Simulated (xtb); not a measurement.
# C2H3BF2O (SMILES C=C(F)B(O)F): GFN1-xTB

Aim: the vertical singlet–triplet gap of C2H3BF2O at GFN1-xTB, from 2 runs. 

The calculation is run with xtb 6.7.1.

5 further runs of the same task are left out: 2 that didn't finish, 3 set aside as unsound or not needed.

### 1 The system as given

The species is C2H3BF2O (9 atoms), meant as a singlet with charge 0. SMILES: `C=C(F)B(O)F`. Geometry: optimised at GFN2-xTB. This is one conformer, not always the lowest.

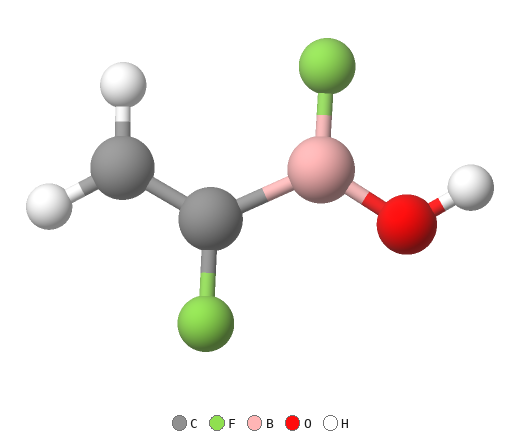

The structure, seen from a chosen angle (carbon grey, fluorine green, boron pink, oxygen red, hydrogen white).

### 2 Energy and gradient at GFN1-xTB

Input file .CHRG:

```
0
```

Input file .UHF:

```
0
```

Input file struc.xyz:

```xyz
9

C     -0.481956    -1.198779     1.028149
C      0.362704    -0.520569     0.259233
F      1.639516    -0.975617     0.165698
B      0.013882     0.772594    -0.562606
O      0.885278     1.396160    -1.337529
F     -1.237548     1.251500    -0.459646
H     -0.177434    -2.081948     1.563419
H     -1.498659    -0.868322     1.127090
H      0.582717     2.178581    -1.800908
```

Launch:

```bash
$ xtb struc.xyz --json --grad --gfn 1 -P 1 > struc.out
```

Output:

```text
* xtb version 6.7.1
[...]
          :  # basis functions                  30          :
[...]
          :  # electrons                        34          :
[...]
          :  Hamiltonian                  GFN1-xTB          :
[...]
          :  net charge                          0          :
          :  unpaired electrons                  0          :
[...]
   *** convergence criteria satisfied after 10 iterations ***
[...]
         ::                     SUMMARY                     ::
         :::::::::::::::::::::::::::::::::::::::::::::::::::::
         :: total energy             -22.307355114027 Eh    ::
         :: gradient norm              0.028508465827 Eh/a0 ::
         :: HOMO-LUMO gap              4.460189068469 eV    ::
         ::.................................................::
         :: SCC energy               -22.473481224988 Eh    ::
         :: -> electrostatic           0.074555724709 Eh    ::
         :: repulsion energy           0.168409519017 Eh    ::
         :: dispersion energy         -0.002283408056 Eh    ::
         :: halogen bond corr.         0.000000000000 Eh    ::
         :: add. restraining           0.000000000000 Eh    ::
         :: total charge               0.000000000000 e     ::
         :::::::::::::::::::::::::::::::::::::::::::::::::::::
[...]
        17        2.0000           -0.4505940             -12.2613 (HOMO)
        18                         -0.2866850              -7.8011 (LUMO)
[...]
     #   Z sym  total        # sym  WBO       # sym  WBO       # sym  WBO
 ---------------------------------------------------------------------------
     1   6      3.994 --     2      1.883     8      0.976     7      0.975
     2   6      3.846 --     1      1.883     4      0.973     3      0.937
     3   9      1.067 --     2      0.937
     4   5      3.227 --     5      1.220     2      0.973     6      0.958
     5   8      2.148 --     4      1.220     9      0.842
     6   9      1.067 --     4      0.958
     7   1      1.000 --     1      0.975
     8   1      1.004 --     1      0.976
     9   1      0.869 --     5      0.842
 ---------------------------------------------------------------------------
[...]
          | TOTAL ENERGY              -22.307355114027 Eh   |
          | GRADIENT NORM               0.028508465827 Eh/α |
          | HOMO-LUMO GAP               4.460189068469 eV   |
           -------------------------------------------------
[...]
```

Standard error:

```text
normal termination of xtb
```

It took 0.022 s on 1 thread of Arm Neoverse V1, shared host.

### 3 The triplet: energy and one-electron properties at GFN1-xTB

.CHRG is that of step 2.

Input file .UHF:

```
2
```

Input file struc.xyz:

```xyz
9
start
C     -0.48195600    -1.19877900     1.02814900
C      0.36270400    -0.52056900     0.25923300
F      1.63951600    -0.97561700     0.16569800
B      0.01388200     0.77259400    -0.56260600
O      0.88527800     1.39616000    -1.33752900
F     -1.23754800     1.25150000    -0.45964600
H     -0.17743400    -2.08194800     1.56341900
H     -1.49865900    -0.86832200     1.12709000
H      0.58271700     2.17858100    -1.80090800
```

Launch:

```bash
$ xtb struc.xyz --vfukui --wbo --gfn 1 | tee run.log
```

Output:

```text
* xtb version 6.7.1
[...]
          :  # basis functions                  30          :
[...]
          :  # electrons                        34          :
[...]
          :  Hamiltonian                  GFN1-xTB          :
[...]
          :  net charge                          0          :
          :  unpaired electrons                  2          :
[...]
   *** convergence criteria satisfied after 11 iterations ***
[...]
         ::                     SUMMARY                     ::
         :::::::::::::::::::::::::::::::::::::::::::::::::::::
         :: total energy             -22.137349588434 Eh    ::
         :: gradient norm              0.268430293101 Eh/a0 ::
         :: HOMO-LUMO gap              4.046629208823 eV    ::
         ::.................................................::
         :: SCC energy               -22.303475699395 Eh    ::
         :: -> electrostatic           0.071290215760 Eh    ::
         :: repulsion energy           0.168409519017 Eh    ::
         :: dispersion energy         -0.002283408056 Eh    ::
         :: halogen bond corr.         0.000000000000 Eh    ::
         :: add. restraining           0.000000000000 Eh    ::
         :: total charge              -0.000000000000 e     ::
         :::::::::::::::::::::::::::::::::::::::::::::::::::::
[...]
        18        1.0000           -0.2894333              -7.8759 (HOMO)
        19                         -0.1407224              -3.8293 (LUMO)
[...]
     #   Z sym  total        # sym  WBO       # sym  WBO       # sym  WBO
 ---------------------------------------------------------------------------
     1   6      3.138 --     2      1.052     7      0.975     8      0.974
     2   6      3.364 --     4      1.135     3      1.074     1      1.052
     3   9      1.186 --     2      1.074
     4   5      3.319 --     5      1.153     2      1.135     6      0.920
     5   8      2.111 --     4      1.153     9      0.848
     6   9      1.043 --     4      0.920
     7   1      1.000 --     1      0.975
     8   1      1.004 --     1      0.974
     9   1      0.874 --     5      0.848
 ---------------------------------------------------------------------------
[...]
          | TOTAL ENERGY              -22.137349588434 Eh   |
          | GRADIENT NORM               0.268430293101 Eh/α |
          | HOMO-LUMO GAP               4.046629208823 eV   |
           -------------------------------------------------
[...]
```

Standard error:

```text
normal termination of xtb
```

Wall time 0.034 s (1 thread of Arm Neoverse V1, shared host).

Atomic charges (e):

```
atom  Mulliken
  C1    -0.070
  C2    +0.173
  F3    -0.197
  B4    +0.505
  O5    -0.550
  F6    -0.349
  H7    +0.059
  H8    +0.063
  H9    +0.367
```

### 4 What came out

At GFN1-xTB:

| quantity | value |
| --- | --- |
| singlet: total energy | -22.30736 Eh |
| singlet: dipole moment | 2.20 D |
| singlet: HOMO energy | -12.26 eV |
| singlet: LUMO energy | -7.80 eV |
| singlet: HOMO–LUMO gap | 4.46 eV |
| singlet: dispersion energy | -6.00 kJ/mol |
| singlet: largest force on an atom | 1.040 eV/Å |
| triplet: total energy | -22.13735 Eh |
| triplet: dipole moment | 1.09 D |
| triplet: HOMO energy (partly filled) | -7.88 eV |
| triplet: LUMO energy | -3.83 eV |
| triplet: dispersion energy | -6.00 kJ/mol |
| vertical energy of the triplet above the singlet | 4.626 eV |

The method runs without spin polarisation, so open shells lack the exchange term that lowers high spin: such gaps come out too high and can have the wrong sign. The largest force (singlet) is 1.04 eV/Å: the shape isn't a stationary point for this species at this level. At this shape the triplet lies 4.63 eV (107 kcal/mol) above the singlet. Mulliken charges (singlet) run from -0.53 on O5 to +0.57 on B4. Mulliken charges (triplet) run from -0.55 on O5 to +0.50 on B4.
